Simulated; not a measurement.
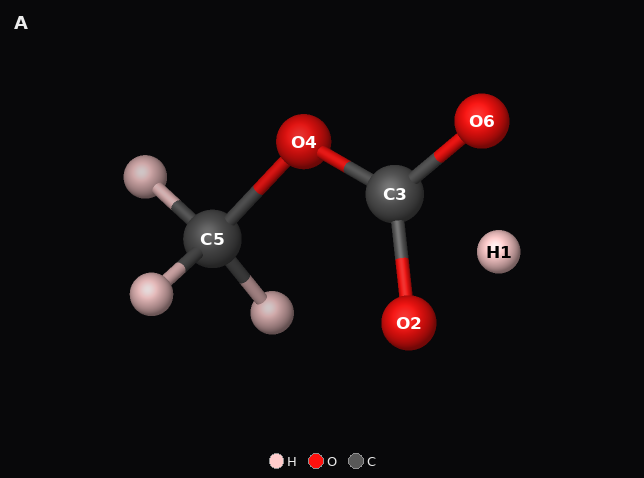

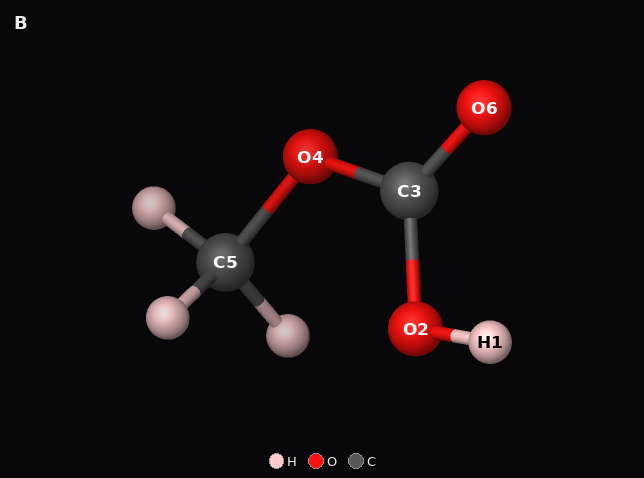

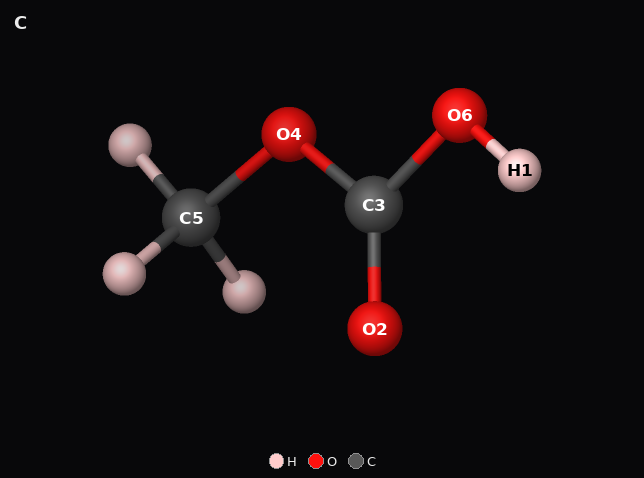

Three stationary points along one reaction path, in mixed order. Sticks follow a distance rule, so a partial bond may show as a full stick or not at all. Charge 0, singlet. Geometries: PBE0-D4/def2-TZVP; all other levels are single points on them, and energies count from the start as drawn. Program: an electronic-structure code. In CBS estimates cores are frozen, and CCSD(T) − MP2 is taken in the smaller basis.

### Which panel shows the transition state?

A.

### Which bonds form and which break from B to C?

Formed: H1–O6; broken: H1–O2. At the saddle point H1···O6 is 1.30 Å, H1···O2 is 1.28 Å.

Give the electronic barrier and the reaction energy from B to C in eV (no zero-point energy) with CCSD(T)/CBS (MP2 limit from def2-TZVPP and def2-QZVPP plus CCSD(T) − MP2); BLYP-D4/def2-TZVPP; BHLYP-D4/def2-TZVPP; RHF-CCSD(T) (frozen core)/def2-TZVPP; direct RPA on PBE orbitals (frozen core)/def2-TZVPP; B97M-V/def2-TZVPP; CAM-B3LYP-D4/def2-TZVPP; PBE-QIDH (frozen core)/def2-TZVPP.

```
                                                                    level  barrier  reaction energy
CCSD(T)/CBS (MP2 limit from def2-TZVPP and def2-QZVPP plus CCSD(T) − MP2)    1.517           −0.150
                                                       BLYP-D4/def2-TZVPP    1.400           −0.121
                                                      BHLYP-D4/def2-TZVPP    1.707           −0.150
                                     RHF-CCSD(T) (frozen core)/def2-TZVPP    1.512           −0.153
                      direct RPA on PBE orbitals (frozen core)/def2-TZVPP    1.460           −0.153
                                                        B97M-V/def2-TZVPP    1.550           −0.138
                                                  CAM-B3LYP-D4/def2-TZVPP    1.528           −0.142
                                        PBE-QIDH (frozen core)/def2-TZVPP    1.501           −0.155
```

Cost: 21 of the runs behind this (inputs of 9 atoms) took 1.4 to 93 s of wall time each (median 3.8 s), on 4 threads (processor not recorded). Among them: BLYP-D4/def2-TZVPP (3 runs), 1.4 to 1.5 s each; BHLYP-D4/def2-TZVPP (3 runs), 1.8 to 1.9 s each; CAM-B3LYP-D4/def2-TZVPP (3 runs), 2.3 to 2.4 s each; B97M-V/def2-TZVPP (3 runs), 6.5 s each; CCSD(T)/def2-TZVPP (3 runs), 88 to 93 s each. The times give a sense of scale, and aren't a controlled comparison. The program was a development build.
